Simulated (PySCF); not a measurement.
# CH9InSi2 (SMILES C[SiH2][InH][SiH3]): levels of theory compared

We compute a comparison of 6 runs (HF/3-21G, HF/def2-SVP, HF/def2-TZVP, BP86/STO-3G, CAM-B3LYP/def2-SVP, CCSD/3-21G) of CH9InSi2. The job is set up through a Python script.

The results are computed with PySCF 2.14.0.

2 further runs of the same task are left out: 2 set aside as unsound or not needed.

### Step 1. The molecule

The species is CH9InSi2 (13 atoms), meant as a singlet with charge 0. As SMILES, `C[SiH2][InH][SiH3]`. The shape comes from GFN2-xTB, which is rough for such elements, and wasn't checked as a minimum. This is one conformer, not always the lowest.

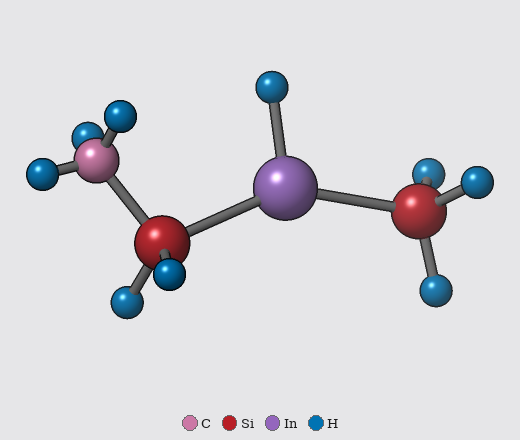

Viewed from a chosen angle; carbon pink, silicon red, indium purple, hydrogen blue.

### Step 2. Energy and gradient at HF/3-21G (run 1)

The input, run.py:

```python
import pyscf.grad
from pyscf import gto

system = gto.Mole()
system.atom = '''
C       -0.340490       2.727260      -0.518540
Si      -1.323510       1.234720       0.154590
In       0.420370      -0.746050       0.116050
Si       0.904480      -3.318580       0.385020
H       -0.927950       3.640320      -0.551660
H        0.534010       2.910170       0.103850
H        0.017300       2.519170      -1.525790
H       -1.850750       1.580620       1.500270
H       -2.517400       1.029990      -0.706820
H        2.041950       0.022280      -0.279450
H        1.633410      -3.857860      -0.783050
H        1.729670      -3.603080       1.579710
H       -0.321090      -4.138970       0.525820
'''
system.verbose = 4
system.basis = '3-21g'
system.max_memory = 1860
system.build()

calc0 = system.RHF()
calc0.conv_tol = 1e-10
calc0.kernel()
if not calc0.converged:
    calc0 = calc0.newton().run(calc0.mo_coeff, calc0.mo_occ)

e_final = calc0.e_tot
print('E(%s) = %.9f' % ('HF', e_final))
grad = calc0.Gradients().kernel()
dip = calc0.dip_moment()
pop, q = calc0.mulliken_pop()
```

Command:

```
$ OMP_NUM_THREADS=1 python run.py
```

Standard output:

```text
PySCF version 2.14.0

[... 65 lines left out ...]
converged SCF energy = -6332.38615697522
[... 12 lines left out ...]
Dipole moment(X, Y, Z, Debye): -0.73216,  0.50846,  0.02632
[... 59 lines left out ...]
pop of  3 Si 2py          1.95707
pop of  3 Si 2pz          1.95733
pop of  3 Si 3px          0.52908
pop of  3 Si 3py          0.54487
pop of  3 Si 3pz          0.52980
pop of  3 Si 4px          0.23321
pop of  3 Si 4py          0.47369
pop of  3 Si 4pz          0.23561
pop of  4 H 1s            0.46021
pop of  4 H 2s            0.31394
pop of  5 H 1s            0.46009
pop of  5 H 2s            0.31547
pop of  6 H 1s            0.46071
pop of  6 H 2s            0.32096
pop of  7 H 1s            0.42327
pop of  7 H 2s            0.75542
pop of  8 H 1s            0.42362
pop of  8 H 2s            0.75724
pop of  9 H 1s            0.36329
pop of  9 H 2s            0.86360
pop of  10 H 1s           0.42141
pop of  10 H 2s           0.74092
pop of  11 H 1s           0.42108
pop of  11 H 2s           0.74168
pop of  12 H 1s           0.42238
pop of  12 H 2s           0.75175
 ** Mulliken atomic charges  **
charge of    0C =     -1.03182
charge of    1Si =      0.46940
charge of    2In =      0.80566
charge of    3Si =      0.17379
charge of    4H =      0.22585
charge of    5H =      0.22445
charge of    6H =      0.21833
charge of    7H =     -0.17868
charge of    8H =     -0.18086
charge of    9H =     -0.22688
charge of   10H =     -0.16233
charge of   11H =     -0.16277
charge of   12H =     -0.17414
```

It took 7.2 s on 1 thread of Intel Xeon at 2.70GHz, shared host; peak memory 0.17 GiB.

### Step 3. Energy and forces at HF/def2-SVP (core potential) (run 2)

The input, job.py:

```python
import pyscf.grad
from pyscf import gto

system = gto.M(
    atom='''
C     -0.643433     5.153774    -0.979899
Si    -2.501071     2.333283     0.292133
In     0.794384    -1.409830     0.219303
Si     1.709219    -6.271207     0.727582
H     -1.753571     6.879208    -1.042486
H      1.009133     5.499424     0.196248
H      0.032692     4.760541    -2.883325
H     -3.497411     2.986939     2.835099
H     -4.757197     1.946399    -1.335696
H      3.858726     0.042103    -0.528084
H      3.086698    -7.290299    -1.479750
H      3.268603    -6.808834     2.985219
H     -0.606772    -7.821520     0.993656
''',
    basis='def2-svp',
    ecp={'In': 'def2-svp'},
    verbose=4,
    max_memory=1860,
    unit='bohr',
)

calc0 = system.RHF()
calc0.conv_tol = 1e-10
calc0.kernel()
if not calc0.converged:
    calc0 = calc0.newton().run(calc0.mo_coeff, calc0.mo_occ)

e_tot = calc0.e_tot
print('Final energy', e_tot)
grad = calc0.Gradients().kernel()
calc0.analyze()
```

Command:

```
$ OMP_NUM_THREADS=1 python job.py
```

Standard output:

```text
PySCF version 2.14.0

[... 88 lines left out ...]
DFT Exchange-Correlation Energy =      -64.947675646195080
[... 12 lines left out ...]
MO #11  energy= -4.23074698514279  occ= 2
[... 10 lines left out ...]
MO #22  energy= -0.711769890930957 occ= 2
[... 10 lines left out ...]
MO #33  energy= 0.0106041325745565 occ= 0
[... 10 lines left out ...]
MO #44  energy= 0.261471776550351  occ= 0
[... 10 lines left out ...]
MO #55  energy= 0.495180444079885  occ= 0
[... 10 lines left out ...]
MO #66  energy= 0.759110996016166  occ= 0
[... 10 lines left out ...]
MO #77  energy= 0.940884783056464  occ= 0
[... 10 lines left out ...]
MO #88  energy= 1.64265539502054   occ= 0
[... 10 lines left out ...]
MO #99  energy= 2.00368537897334   occ= 0
[... 10 lines left out ...]
MO #110 energy= 2.49129067088235   occ= 0
[... 10 lines left out ...]
MO #121 energy= 61.6672044050768   occ= 0
[... 98 lines left out ...]
pop of  8 H 1s            1.12834
pop of  8 H 2s            0.00316
pop of  8 H 2px           0.00336
pop of  8 H 2py           0.00039
pop of  8 H 2pz           0.00173
pop of  9 H 1s            1.58967
pop of  9 H 2s            0.04027
pop of  9 H 2px           0.01139
pop of  9 H 2py           0.00875
pop of  9 H 2pz           0.00695
pop of  10 H 1s           1.11165
pop of  10 H 2s           0.00292
pop of  10 H 2px          0.00131
pop of  10 H 2py          0.00116
pop of  10 H 2pz          0.00275
pop of  11 H 1s           1.11109
pop of  11 H 2s           0.00285
pop of  11 H 2px          0.00162
pop of  11 H 2py          0.00068
pop of  11 H 2pz          0.00286
pop of  12 H 1s           1.12446
pop of  12 H 2s           0.00249
pop of  12 H 2px          0.00298
pop of  12 H 2py          0.00194
pop of  12 H 2pz          0.00033
 ** Mulliken atomic charges  **
charge of    0C =     -0.49646
charge of    1Si =     -0.03961
charge of    2In =      1.73720
charge of    3Si =     -0.18311
charge of    4H =      0.09265
charge of    5H =      0.09576
charge of    6H =      0.09234
charge of    7H =     -0.13365
charge of    8H =     -0.13698
charge of    9H =     -0.65703
charge of   10H =     -0.11979
charge of   11H =     -0.11910
charge of   12H =     -0.13221
Dipole moment(X, Y, Z, Debye): -0.83351,  0.45213,  0.03450
```

It took 21 s on 1 thread of Intel Xeon at 2.70GHz, shared host; peak memory 0.33 GiB.

Run 3 isn't shown in full; the table further down has it.

### Step 4. Energy and forces at BP86/STO-3G (run 4)

The input, run.py:

```python
from pyscf import gto, dft

mol = gto.Mole()
mol.atom = [
    ('C', (-0.340490, 2.727260, -0.518540)),
    ('Si', (-1.323510, 1.234720, 0.154590)),
    ('In', (0.420370, -0.746050, 0.116050)),
    ('Si', (0.904480, -3.318580, 0.385020)),
    ('H', (-0.927950, 3.640320, -0.551660)),
    ('H', (0.534010, 2.910170, 0.103850)),
    ('H', (0.017300, 2.519170, -1.525790)),
    ('H', (-1.850750, 1.580620, 1.500270)),
    ('H', (-2.517400, 1.029990, -0.706820)),
    ('H', (2.041950, 0.022280, -0.279450)),
    ('H', (1.633410, -3.857860, -0.783050)),
    ('H', (1.729670, -3.603080, 1.579710)),
    ('H', (-0.321090, -4.138970, 0.525820)),
]
mol.basis = 'sto-3g'
mol.charge = 0
mol.max_memory = 1860
mol.verbose = 4
mol.spin = 0
mol.build()

mf = dft.RKS(mol)
mf.xc = 'bp86'
mf.conv_tol = 1e-10
mf.grids.level = 5
mf.kernel()
if not mf.converged:
    mf = mf.newton().run(mf.mo_coeff, mf.mo_occ)

etot = mf.e_tot
print('E = %.10f Eh' % etot)
grad = mf.nuc_grad_method().kernel()
mf.analyze()
```

Command:

```
$ OMP_NUM_THREADS=1 python run.py
```

Standard output:

```text
PySCF version 2.14.0

[... 103 lines left out ...]
Two-electron Coulomb Energy =         3134.491042106835721
[... 7 lines left out ...]
MO #5   energy= -133.724894842547  occ= 2
[... 5 lines left out ...]
MO #11  energy= -22.6741968572139  occ= 2
[... 5 lines left out ...]
MO #17  energy= -9.67843472283385  occ= 2
[... 5 lines left out ...]
MO #23  energy= -3.19451823340342  occ= 2
[... 5 lines left out ...]
MO #29  energy= -2.31881304875888  occ= 2
[... 5 lines left out ...]
MO #35  energy= -0.245509643180428 occ= 2
[... 5 lines left out ...]
MO #41  energy= -0.158115750361739 occ= 2
[... 5 lines left out ...]
MO #47  energy= 0.0129769505246108 occ= 0
[... 5 lines left out ...]
MO #53  energy= 0.316653222937493  occ= 0
[... 5 lines left out ...]
MO #59  energy= 0.462375379643295  occ= 0
[... 36 lines left out ...]
pop of  2 In 3dxz         1.99999
pop of  2 In 3dx2-y2      1.99997
pop of  2 In 4dxy         1.94809
pop of  2 In 4dyz         1.99527
pop of  2 In 4dz^2        1.95526
pop of  2 In 4dxz         1.99441
pop of  2 In 4dx2-y2      1.96392
pop of  3 Si 1s           1.99999
pop of  3 Si 2s           1.99913
pop of  3 Si 3s           1.21170
pop of  3 Si 2px          1.99770
pop of  3 Si 2py          1.99760
pop of  3 Si 2pz          1.99767
pop of  3 Si 3px          0.80492
pop of  3 Si 3py          0.86009
pop of  3 Si 3pz          0.80303
pop of  4 H 1s            0.95674
pop of  5 H 1s            0.95611
pop of  6 H 1s            0.95774
pop of  7 H 1s            1.11737
pop of  8 H 1s            1.11943
pop of  9 H 1s            1.13841
pop of  10 H 1s           1.11282
pop of  11 H 1s           1.11236
pop of  12 H 1s           1.12038
 ** Mulliken atomic charges  **
charge of    0C =     -0.28354
charge of    1Si =      0.39356
charge of    2In =      0.15315
charge of    3Si =      0.32816
charge of    4H =      0.04326
charge of    5H =      0.04389
charge of    6H =      0.04226
charge of    7H =     -0.11737
charge of    8H =     -0.11943
charge of    9H =     -0.13841
charge of   10H =     -0.11282
charge of   11H =     -0.11236
charge of   12H =     -0.12038
Dipole moment(X, Y, Z, Debye): -0.56443, -0.03237,  0.13123
```

Wall time 39 s (1 thread of Intel Xeon at 2.70GHz, shared host); peak memory 0.6 GiB.

Run 5 isn't shown in full; the table further down has it.

### Step 5. A single-point energy at CCSD/3-21G (run 6)

The input, run.py:

```python
from pyscf import gto, cc

mol = gto.Mole()
mol.atom = '''
C       -0.340490       2.727260      -0.518540
Si      -1.323510       1.234720       0.154590
In       0.420370      -0.746050       0.116050
Si       0.904480      -3.318580       0.385020
H       -0.927950       3.640320      -0.551660
H        0.534010       2.910170       0.103850
H        0.017300       2.519170      -1.525790
H       -1.850750       1.580620       1.500270
H       -2.517400       1.029990      -0.706820
H        2.041950       0.022280      -0.279450
H        1.633410      -3.857860      -0.783050
H        1.729670      -3.603080       1.579710
H       -0.321090      -4.138970       0.525820
'''
mol.charge = 0
mol.max_memory = 1860
mol.verbose = 4
mol.spin = 0
mol.basis = '3-21g'
mol.build()

hf = mol.RHF()
hf.conv_tol = 1e-10
hf.kernel()
if not hf.converged:
    hf = hf.newton().run(hf.mo_coeff, hf.mo_occ)

mycc = cc.CCSD(hf, frozen=29)
mycc.kernel()
energy = mycc.e_tot
print(f'total energy: {energy:.8f} hartree')
hf.analyze()
```

Command:

```
$ OMP_NUM_THREADS=1 python run.py
```

Standard output:

```text
PySCF version 2.14.0

[... 95 lines left out ...]
Nuclear Repulsion Energy =             506.396948507082527
[... 9 lines left out ...]
MO #4   energy= -138.104934181009  occ= 2
[... 7 lines left out ...]
MO #12  energy= -17.5013803037836  occ= 2
[... 7 lines left out ...]
MO #20  energy= -5.00554885965317  occ= 2
[... 7 lines left out ...]
MO #28  energy= -3.47178591973329  occ= 2
[... 7 lines left out ...]
MO #36  energy= -0.72233420805542  occ= 2
[... 7 lines left out ...]
MO #44  energy= -0.447175910164696 occ= 2
[... 7 lines left out ...]
MO #52  energy= 0.210680276617054  occ= 0
[... 7 lines left out ...]
MO #60  energy= 0.343103854905568  occ= 0
[... 7 lines left out ...]
MO #68  energy= 0.531762532759416  occ= 0
[... 7 lines left out ...]
MO #76  energy= 1.32918636385499   occ= 0
[... 7 lines left out ...]
MO #84  energy= 2.00556256421516   occ= 0
[... 61 lines left out ...]
pop of  3 Si 2pz          1.99981
pop of  3 Si 3px          0.86046
pop of  3 Si 3py          1.02753
pop of  3 Si 3pz          0.85591
pop of  3 Si 4px          0.00885
pop of  3 Si 4py          0.00408
pop of  3 Si 4pz          0.00847
pop of  4 H 1s            0.88567
pop of  4 H 2s            0.00876
pop of  5 H 1s            0.88877
pop of  5 H 2s            0.00823
pop of  6 H 1s            0.89179
pop of  6 H 2s            0.00806
pop of  7 H 1s            1.10011
pop of  7 H 2s            0.00135
pop of  8 H 1s            1.10250
pop of  8 H 2s            0.00140
pop of  9 H 1s            1.15392
pop of  9 H 2s            0.00170
pop of  10 H 1s           1.08362
pop of  10 H 2s           0.00134
pop of  11 H 1s           1.08380
pop of  11 H 2s           0.00132
pop of  12 H 1s           1.09474
pop of  12 H 2s           0.00153
 ** Mulliken atomic charges  **
charge of    0C =     -0.50497
charge of    1Si =      0.33041
charge of    2In =      0.34641
charge of    3Si =      0.14676
charge of    4H =      0.10557
charge of    5H =      0.10300
charge of    6H =      0.10015
charge of    7H =     -0.10146
charge of    8H =     -0.10390
charge of    9H =     -0.15561
charge of   10H =     -0.08496
charge of   11H =     -0.08512
charge of   12H =     -0.09627
Dipole moment(X, Y, Z, Debye): -0.73216,  0.50846,  0.02632
```

It took 5.1 s on 1 thread of Intel Xeon at 2.70GHz, shared host; peak memory 0.27 GiB.

### Step 6. The series

```csv
run,level,core potential,integration grid,energy (Eh),dipole moment (D) of the reference,HOMO energy (eV),LUMO energy (eV),wall time
1,HF/3-21G,–,–,-6332.386157,0.89,-9.32,0.24,7.2 s
2,HF/def2-SVP (core potential),def2-svp,–,-809.949997,0.95,-9.28,0.29,21 s
3,HF/def2-TZVP (core potential),def2-svp,–,-810.202881,1.00,-9.22,0.22,3.3 min
4,BP86/STO-3G,–,5,-6300.601885,0.58,-2.61,0.35,39 s
5,CAM-B3LYP/def2-SVP (core potential),def2-svp,5,-812.350612,0.88,-8.22,-1.36,98 s
6,CCSD/3-21G,–,–,-6332.688395,0.89,-9.32,0.24,5.1 s
```

### Step 7. Results

| quantity | value |
| --- | --- |
| run 6: total energy | -6332.68840 Eh |
| run 6: dipole moment (Hartree–Fock density) | 0.89 D |
| run 6: HOMO energy (Hartree–Fock orbitals) | -9.32 eV |
| run 6: LUMO energy (Hartree–Fock orbitals) | 0.24 eV |
| run 6: HOMO–LUMO gap (Hartree–Fock orbitals) | 9.56 eV |
| run 6: correlation energy (29 core orbitals frozen) | -302.2 mEh |
| run 6: T1 diagnostic | 0.009 |

What this shows: Over runs 1, 2, 3, 4, 5 the dipole moment (its size) runs from 0.58 D (BP86/STO-3G) to 1.00 D (HF/def2-TZVP). The two ends differ in method and basis and core potential. Over runs 1, 2, 3, 4, 5 the HOMO–LUMO gap runs from 2.96 eV (BP86/STO-3G) to 9.57 eV (HF/def2-SVP). Totals of different functionals can't be ranked against each other. Some runs of one species differ in core potentials or relativity; totals across that change don't compare. In run 4 the basis is minimal, so the values are rough. In runs 1, 4, 6 relativity is left out where basis or elements ask for it. All runs together took 6.2 min, the longest 3.3 min.
